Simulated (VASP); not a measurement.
**Geometry relaxation, with input and output: SrTiO₃ (part 1 of 2)**

- system: SrTiO₃ (Pm-3m, 5 atoms in the cell)
- method: Kohn-Sham DFT of a periodic cell, r2SCAN, VASP PAW PBE potentials, recommended, no spin polarisation (VASP 6.6.1)

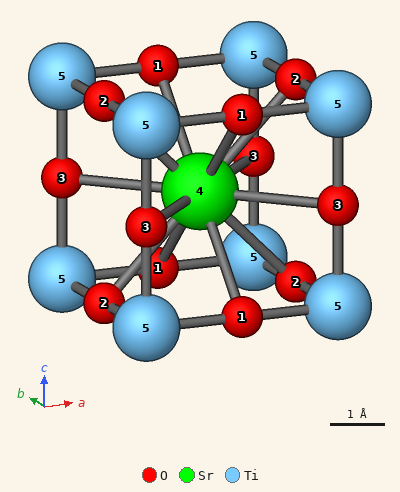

Figure 1. The starting structure (ball-and-stick view of the cell of the calculation, seen slightly off an axis; atoms are numbered from 1 in the order of the input).

**INCAR**
```
PREC = Accurate ; ENCUT = 600
EDIFF = 1E-6 ; ISMEAR = -1
SIGMA = 0.05 ; LREAL = False
LASPH = True ; NELM = 60
ALGO = Normal ; ISIF = 3
LWAVE = False ; LCHARG = False
METAGGA = R2SCAN ; LMIXTAU = True
IBRION = 2 ; NSW = 40
EDIFFG = -0.005 ; PSTRESS = 0
```

**KPOINTS**
```
regular mesh
0
Gamma
  9 9 9
```

**POSCAR**
```
SrTiO3
1.0
    3.9050000000      0.0000000000      0.0000000000
    0.0000000000      3.9050000000      0.0000000000
    0.0000000000      0.0000000000      3.9050000000
O Sr Ti
3 1 1
Direct
    0.5000000000      0.0000000000      0.0000000000
    0.0000000000      0.5000000000      0.0000000000
    0.0000000000      0.0000000000      0.5000000000
    0.5000000000      0.5000000000      0.5000000000
    0.0000000000      0.0000000000      0.0000000000
```

Machine: 1 thread of Intel Xeon (Sapphire Rapids), 192 GiB of memory available, shared host.

Command:
```bash
cat potpaw_PBE.64/O/POTCAR potpaw_PBE.64/Sr_sv/POTCAR potpaw_PBE.64/Ti_sv/POTCAR > POTCAR
mpirun -np 1 vasp_std > vasp.out
```

**OSZICAR**
```
N       E                     dE             d eps       ncg     rms          rms(c)
DAV:   1     0.458125678606E+03    0.45813E+03   -0.23602E+04  1680   0.205E+03
DAV:   2    -0.296038617439E+02   -0.48773E+03   -0.48032E+03  1928   0.536E+02
DAV:   3    -0.831841980042E+02   -0.53580E+02   -0.52353E+02  2064   0.164E+02
DAV:   4    -0.861523740471E+02   -0.29682E+01   -0.29650E+01  2816   0.351E+01
DAV:   5    -0.862287563987E+02   -0.76382E-01   -0.76332E-01  2352   0.460E+00    0.266E+01
DAV:   6    -0.635863097320E+02    0.22642E+02   -0.45940E+01  2544   0.785E+01    0.137E+01
DAV:   7    -0.625585163526E+02    0.10278E+01   -0.42217E+00  1984   0.145E+01    0.696E+00
DAV:   8    -0.665279364369E+02   -0.39694E+01   -0.13966E+00  2080   0.115E+01    0.227E+00
DAV:   9    -0.623064747001E+02    0.42215E+01   -0.12078E+00  1856   0.961E+00    0.125E+00
DAV:  10    -0.631341847608E+02   -0.82771E+00   -0.26787E-01  2024   0.462E+00    0.874E-01
DAV:  11    -0.631237977357E+02    0.10387E-01   -0.92308E-03  2440   0.839E-01    0.500E-01
DAV:  12    -0.633351887352E+02   -0.21139E+00   -0.83334E-02  1728   0.317E+00    0.184E-01
DAV:  13    -0.633345996947E+02    0.58904E-03   -0.52832E-03  1840   0.868E-01    0.984E-02
DAV:  14    -0.633366530873E+02   -0.20534E-02   -0.19240E-03  2192   0.447E-01    0.863E-02
DAV:  15    -0.633367621097E+02   -0.10902E-03   -0.64653E-04  2328   0.283E-01    0.479E-02
DAV:  16    -0.633372145533E+02   -0.45244E-03   -0.17404E-04  1744   0.142E-01    0.178E-02
DAV:  17    -0.633372018175E+02    0.12736E-04   -0.56394E-05  2144   0.825E-02    0.800E-03
DAV:  18    -0.633372275089E+02   -0.25691E-04   -0.22140E-05  1864   0.519E-02    0.394E-03
DAV:  19    -0.633372293166E+02   -0.18077E-05   -0.14407E-06  1208   0.124E-02    0.265E-03
DAV:  20    -0.633372292266E+02    0.90032E-07   -0.26113E-07   904   0.412E-03
   1 F= -.63337229E+02 E0= -.63337229E+02  d E =-.633372E+02
       N       E                     dE             d eps       ncg     rms          rms(c)
DAV:   1    -0.633697067543E+02   -0.32477E-01   -0.98157E-01  1944   0.110E+01    0.163E+00
DAV:   2    -0.633413338844E+02    0.28373E-01   -0.10536E-01  1944   0.330E+00    0.620E-01
DAV:   3    -0.633373350869E+02    0.39988E-02   -0.39143E-02  2152   0.130E+00    0.168E-01
DAV:   4    -0.633365848825E+02    0.75020E-03   -0.48151E-03  1968   0.545E-01    0.107E-01
DAV:   5    -0.633368273474E+02   -0.24246E-03   -0.14408E-03  2672   0.377E-01    0.821E-02
DAV:   6    -0.633370533602E+02   -0.22601E-03   -0.64062E-04  2648   0.163E-01    0.746E-02
DAV:   7    -0.633370128046E+02    0.40556E-04   -0.94716E-05  1968   0.106E-01    0.256E-02
DAV:   8    -0.633370875939E+02   -0.74789E-04   -0.15176E-04  2328   0.128E-01    0.103E-02
DAV:   9    -0.633371028132E+02   -0.15219E-04   -0.39841E-05  2192   0.430E-02    0.553E-03
DAV:  10    -0.633371010578E+02    0.17555E-05   -0.30666E-06  1416   0.185E-02    0.304E-03
DAV:  11    -0.633371022415E+02   -0.11837E-05   -0.10194E-06   952   0.111E-02    0.156E-03
DAV:  12    -0.633371020549E+02    0.18660E-06   -0.15528E-07   864   0.412E-03
   2 F= -.63337102E+02 E0= -.63337102E+02  d E =0.127172E-03
       N       E                     dE             d eps       ncg     rms          rms(c)
DAV:   1    -0.633470194652E+02   -0.99172E-02   -0.26140E-01  1944   0.562E+00    0.850E-01
DAV:   2    -0.633393781214E+02    0.76413E-02   -0.27623E-02  1960   0.175E+00    0.318E-01
DAV:   3    -0.633383103163E+02    0.10678E-02   -0.10167E-02  2160   0.686E-01    0.861E-02
DAV:   4    -0.633381364947E+02    0.17382E-03   -0.11464E-03  1992   0.272E-01    0.508E-02
DAV:   5    -0.633381902834E+02   -0.53789E-04   -0.58952E-04  2648   0.224E-01    0.448E-02
DAV:   6    -0.633382788674E+02   -0.88584E-04   -0.16434E-04  2168   0.114E-01    0.385E-02
DAV:   7    -0.633382833379E+02   -0.44705E-05   -0.20191E-05  2032   0.441E-02    0.182E-02
DAV:   8    -0.633383059743E+02   -0.22636E-04   -0.24314E-05  2272   0.491E-02    0.458E-03
DAV:   9    -0.633383090341E+02   -0.30597E-05   -0.67771E-06  2344   0.168E-02    0.278E-03
DAV:  10    -0.633383099042E+02   -0.87012E-06   -0.99226E-07   888   0.960E-03
   3 F= -.63338310E+02 E0= -.63338310E+02  d E =-.108068E-02
```

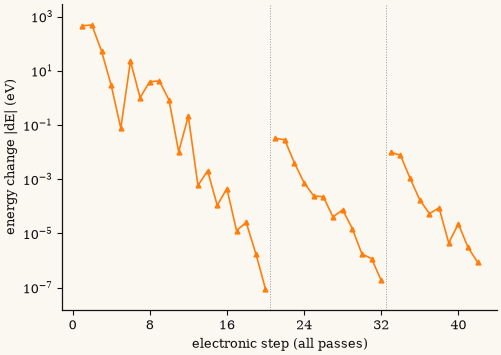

Figure 2. Convergence of the self-consistent field: energy change |dE| against the electronic step. Each stretch between dotted lines is the SCF of one geometry step of a relaxation. The 3 ionic steps take 10 to 20 electronic steps each. The density is held fixed in the first few steps, and dE rises again when its update begins.

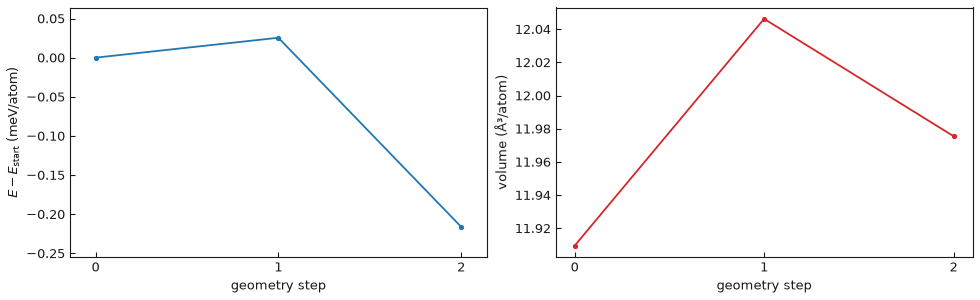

Figure 3. Progress of the relaxation, step by step (steps are counted from 0). The atoms keep their places relative to the cell (all moves are under 0.005 Å). The volume changes by +0.6 %, with a = b = c 3.905 → 3.912 Å (+0.2 %). Among the contacts that change: O1–Sr4 2.761 → 2.766 Å. The space group stays Pm-3m (No. 221). The energy falls by 0.2 meV per atom in 2 geometry steps. All forces vanish by symmetry, so only the cell relaxes. (Atoms are counted from 1 in the order of the input.)

**Parts of OUTCAR**
```
PREC = Accurate
   ENCUT = 600
   EDIFF = 1E-6
   ISMEAR = -1
   LREAL = False
   LASPH = True
   NELM = 60
   ISIF = 3
   METAGGA = R2SCAN
   IBRION = 2
   NSW = 40
   EDIFFG = -0.005
   PSTRESS = 0

 ion  position               nearest neighbor table
   1  0.500  0.000  0.000-   5 1.95   5 1.95   4 2.76   4 2.76   4 2.76   4 2.76
   2  0.000  0.500  0.000-   5 1.95   5 1.95   4 2.76   4 2.76   4 2.76   4 2.76
   3  0.000  0.000  0.500-   5 1.95   5 1.95   4 2.76   4 2.76   4 2.76   4 2.76
   4  0.500  0.500  0.500-   1 2.76   2 2.76   3 2.76   1 2.76   2 2.76   1 2.76   3 2.76   1 2.76
                             2 2.76   3 2.76   2 2.76   3 2.76   5 3.38   5 3.38   5 3.38   5 3.38
   5  0.000  0.000  0.000-   1 1.95   2 1.95   3 1.95   3 1.95   2 1.95   1 1.95   4 3.38   4 3.38
                             4 3.38   4 3.38   4 3.38   4 3.38   4 3.38   4 3.38

  LATTYP: Found a simple cubic cell.
 ALAT       =     3.9050000000

  Lattice vectors:

 A1 = (   3.9050000000,   0.0000000000,   0.0000000000)
 A2 = (   0.0000000000,   3.9050000000,   0.0000000000)
 A3 = (   0.0000000000,   0.0000000000,   3.9050000000)

Analysis of symmetry for initial positions (statically):
=====================================================================
 Subroutine PRICEL returns:
 Original cell was already a primitive cell.

 Routine SETGRP: Setting up the symmetry group for a
 simple cubic supercell.

 Subroutine GETGRP returns: Found 48 space group operations
 (whereof 48 operations were pure point group operations)
 out of a pool of 48 trial point group operations.

The static configuration has the point symmetry O_h .

Analysis of symmetry for dynamics (positions and initial velocities):
=====================================================================
 Subroutine PRICEL returns:
 Original cell was already a primitive cell.

 Routine SETGRP: Setting up the symmetry group for a
 simple cubic supercell.

 Subroutine GETGRP returns: Found 48 space group operations
 (whereof 48 operations were pure point group operations)
 out of a pool of 48 trial point group operations.

The dynamic configuration has the point symmetry O_h .

 Subroutine INISYM returns: Found 48 space group operations
 (whereof 48 operations are pure point group operations),
 and found     1 'primitive' translations

----------------------------------------------------------------------------------------

                                     Primitive cell

  volume of cell :      59.5474

  direct lattice vectors                    reciprocal lattice vectors
     3.905000000  0.000000000  0.000000000     0.256081946  0.000000000  0.000000000
     0.000000000  3.905000000  0.000000000     0.000000000  0.256081946  0.000000000
     0.000000000  0.000000000  3.905000000     0.000000000  0.000000000  0.256081946

  length of vectors
     3.905000000  3.905000000  3.905000000     0.256081946  0.256081946  0.256081946

  position of ions in fractional coordinates (direct lattice)
     0.500000000  0.000000000  0.000000000
     0.000000000  0.500000000  0.000000000
     0.000000000  0.000000000  0.500000000
     0.500000000  0.500000000  0.500000000
     0.000000000  0.000000000  0.000000000

  ion indices of the primitive-cell ions
   primitive index   ion index
                 1           1
                 2           2
                 3           3
                 4           4
                 5           5

----------------------------------------------------------------------------------------

 KPOINTS: regular mesh

Automatic generation of k-mesh.
 Grid dimensions read from file:
 generate k-points for:    9    9    9

 Generating k-lattice:

  Cartesian coordinates                     Fractional coordinates (reciprocal lattice)
     0.028453550  0.000000000  0.000000000     0.111111111  0.000000000  0.000000000
     0.000000000  0.028453550  0.000000000     0.000000000  0.111111111  0.000000000
     0.000000000  0.000000000  0.028453550     0.000000000  0.000000000  0.111111111

  Length of vectors
     0.028453550  0.028453550  0.028453550

  Shift w.r.t. Gamma in fractional coordinates (k-lattice)
     0.000000000  0.000000000  0.000000000

 Subroutine IBZKPT returns following result:
 ===========================================

 Found     35 irreducible k-points:

 Following reciprocal coordinates:
            Coordinates               Weight
  0.000000  0.000000  0.000000      1.000000
  0.111111  0.000000  0.000000      6.000000
  0.222222  0.000000  0.000000      6.000000
  0.333333  0.000000  0.000000      6.000000
  0.444444  0.000000  0.000000      6.000000
  0.111111  0.111111  0.000000     12.000000
  0.222222  0.111111  0.000000     24.000000
  0.333333  0.111111  0.000000     24.000000
  0.444444  0.111111  0.000000     24.000000
  0.222222  0.222222  0.000000     12.000000
  0.333333  0.222222  0.000000     24.000000
  0.444444  0.222222  0.000000     24.000000
  0.333333  0.333333  0.000000     12.000000
  0.444444  0.333333  0.000000     24.000000
  0.444444  0.444444  0.000000     12.000000
  0.111111  0.111111  0.111111      8.000000
  0.222222  0.111111  0.111111     24.000000
  0.333333  0.111111  0.111111     24.000000
  0.444444  0.111111  0.111111     24.000000
  0.222222  0.222222  0.111111     24.000000
  0.333333  0.222222  0.111111     48.000000
  0.444444  0.222222  0.111111     48.000000
  0.333333  0.333333  0.111111     24.000000
  0.444444  0.333333  0.111111     48.000000
 [... further k-points ...]
   k-points           NKPTS =     35   k-points in BZ     NKDIM =     35   number of bands    NBANDS=     24
   number of dos      NEDOS =    301   number of ions     NIONS =      5
   total plane-waves  NPLWV =  32768
   dimension x,y,z NGX =    32 NGY =   32 NGZ =   32
   dimension x,y,z NGXF=    64 NGYF=   64 NGZF=   64
   ions per type =               3   1   1
   NGX,Y,Z   is equivalent  to a cutoff of  13.62, 13.62, 13.62 a.u.
   NGXF,Y,Z  is equivalent  to a cutoff of  27.25, 27.25, 27.25 a.u.
 SYSTEM =  unknown system
   PREC   = accura    normal or accurate (medium, high low for compatibility)
   ISTART =      0    job   : 0-new  1-cont  2-samecut
   ICHARG =      2    charge: 1-file 2-atom 10-const
   ISPIN  =      1    spin polarized calculation?
   LNONCOLLINEAR =      F non collinear calculations
   LSORBIT =      F    spin-orbit coupling
   LASPH  =      T    aspherical Exc in radial PAW
   ENCUT  =  600.0 eV  44.10 Ry    6.64 a.u.   7.80  7.80  7.80*2*pi/ulx,y,z
   NELM   =     60;   NELMIN=  2; NELMDL= -5     # of ELM steps
   EDIFF  = 0.1E-05   stopping-criterion for ELM
   LREAL  =      F    real-space projection
   EDIFFG = -.5E-02   stopping-criterion for IOM
   NSW    =     40    number of steps for IOM
   IBRION =      2    ionic relax: 0-MD 1-quasi-New 2-CG
   NFREE  =      1    steps in history (QN), initial steepest desc. (CG)
   ISIF   =      3    stress and relaxation
   ISYM   =      2    0-nonsym 1-usesym 2-fastsym
   POTIM  = 0.5000    time-step for ionic-motion
   TEBEG  =    0.0;   TEEND  =   0.0 temperature during run
   PSTRESS=    0.0 pullay stress
   NELECT =      40.0000    total number of electrons
   NUPDOWN=      -1.0000    fix difference up-down
   EMIN   =  10.00;   EMAX   =-10.00  energy-range for DOS
   EFERMI =   0.00;   METHOD = LEGACY
   ISMEAR =    -1;   SIGMA  =   0.05  broadening in eV -4-tet -1-fermi 0-gaus
   EFERMI_NEDOS =   21; number of points for ismear=-14 and -15
   IALGO  =     38    algorithm
   IMIX   =      4    mixing-type and parameters
     AMIX     =   0.40;   BMIX     =  1.00
     AMIX_MAG =   1.60;   BMIX_MAG =  1.00
  volume/ion in A,a.u.               =      11.91        80.37
  Fermi-wavevector in a.u.,A,eV,Ry     =   1.433751  2.709397 27.968714  2.055642
  Thomas-Fermi vector in A             =   2.553235
   LORBIT       =      0    0 simple, 1 ext, 2 COOP (PROOUT), +10 PAW based schemes
   METAGGA = R2SCAN    functional components
   LHFCALC =     F    Hartree Fock is set to
   AEXX    =    0.0000 exact exchange contribution
   IVDW    =     0    specifies the selected vdW correction
   LEPSILON=     F    determine dielectric tensor
   LRPA    =     F    only Hartree local field effects (RPA)
 conjugate gradient relaxation of ions
 non-spin polarized calculation
  energy-cutoff  :      600.00
  volume of cell :       59.55
 maximum number of plane-waves:      2003
 NGX is ok and might be reduce to    32
   NGX = 15   NGY = 15   NGZ = 15

--------------------------------------- Ionic step        1  -------------------------------------------

 number of electron      39.9999979 magnetization

 Free energy of the ion-electron system (eV)
  ---------------------------------------------------
  ext. energy  EPLUGINS =         0.00000000
  ---------------------------------------------------
  free energy    TOTEN  =       -63.33722923 eV

  energy without entropy =      -63.33722923  energy(sigma->0) =      -63.33722923

------------------------ aborting loop because EDIFF is reached ----------------------------------------
```

The r2SCAN cell relaxation behind this (5 atoms in its input) needed 4.4 min on one MPI rank of Intel Xeon Platinum 8488C (Sapphire Rapids). The machine was shared with other jobs.
